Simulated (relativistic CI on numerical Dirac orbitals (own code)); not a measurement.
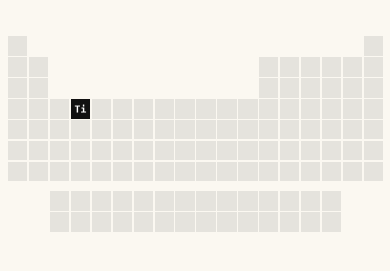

The place of titanium in the periodic table.

Relativistic CI calculation for Ti

System: Ti.
Method: Dirac-Coulomb-Breit CI, KLI orbitals optimised for each configuration, model QED (radiative potential, 1s self-energy scaled to tabulated hydrogen-like ionisation energies), numerical settings as typed (relativistic CI on numerical Dirac orbitals, in-house).

Input:
```
atom Ti  Z=22  charge=0  electrons=22
nucleus A=48  rms_radius_fm=3.5921
hamiltonian dirac-coulomb  breit=on  qed=on  c_scale=1
orbitals kli  potential=per-configuration
slater_scale 1
correlation none
mixing on
grid step=0.0125 r_max=149
scf mixing=0.4 start=green max_iterations=55 tolerance=2e-08 node_fill=0.05
configurations
  [Ar] 3d2 4s2
  [Ar] 3d2 4s 4p
  [Ar] 3d2 4s2
end
```

Hardware: 1 CPU thread, shared host.

The run was one of a batch that the task file lists, launched with:
```bash
python <driver script> task.json out
```

The program writes its results to a structured record and prints no log; tables and figures of this report are taken from that record.

Outcome:

```
quantity                   value
 outcome  refused by the program
```

Diagnosis:

One thing in this input was made wrong on purpose: configuration. The program refused the input; the driver noted: a configuration is listed twice.
